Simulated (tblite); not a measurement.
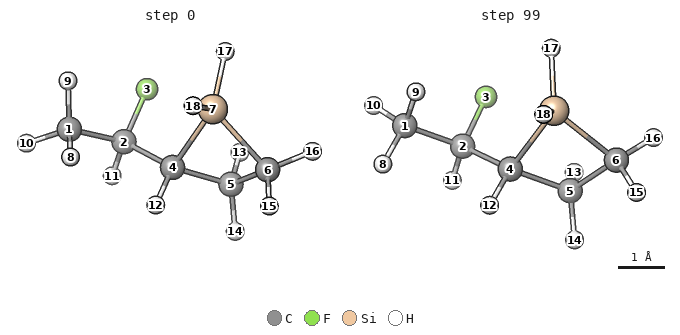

The structure of C$_{5}$H$_{11}$FSi before (left) and after (right) a relaxation, at one scale.

The picture is a ball-and-stick view, seen from a free direction.

Computed with tblite 0.8.0, GFN2-xTB geometry optimisation, gas phase. 

Q: Summarise the run.

A: Over 99 geometry steps the energy falls by 20.1 kcal/mol. The largest move after the best rigid fit is that of H10, 0.90 Å. By element the largest moves are H 0.90 Å, C 0.33 Å, F 0.23 Å, Si 0.20 Å. Among the contacts that change: C4–Si7 1.837 → 1.923 Å, C6–Si7 1.842 → 1.910 Å, C4–C5 1.498 → 1.544 Å, C1–H8 1.130 → 1.086 Å. Among the angles between lasting bonds that change: F3–C2–H11 114.1° → 104.9°, C4–C5–C6 92.4° → 99.9°, H15–C6–H16 113.8° → 107.3°. Among other motions, torsion angles change about C1–C2 by about 45°.

The GFN2-xTB geometry optimisation behind this (18 atoms in its input) took 1.1 s (wall time) on one thread of Arm Neoverse N1, with a peak memory of 0.18 GiB. The host was shared, so the time is rough.
